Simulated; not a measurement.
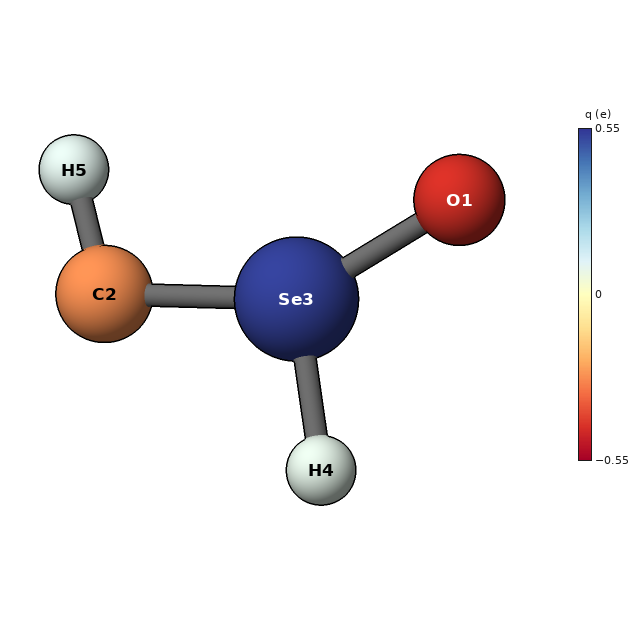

Atoms are coloured by their Mulliken charges. Computed geometry: PBE-D4/def2-SVP optimisation. No frequency run is at hand to confirm it as a minimum. Level of theory: RKS PBE-D4/def2-SVP.

Which atom carries the highest charge (most positive or least negative)?

Answer. Se3 (0.53 e).

And the lowest?

Answer. O1 (−0.43 e).

Give the Mulliken charges atom by atom.

```json
{"atom": "O1", "value (e)": "−0.43"}
{"atom": "C2", "value (e)": "−0.27"}
{"atom": "Se3", "value (e)": "0.53"}
{"atom": "H4", "value (e)": "0.08"}
{"atom": "H5", "value (e)": "0.09"}
```

Mulliken values depend strongly on the basis set and can even reverse the polarity of a bond.

Time and hardware: the run behind this (5 atoms in its input) took 7 s on 2 threads of Arm Neoverse V2. The host was shared, and the program was a development build.
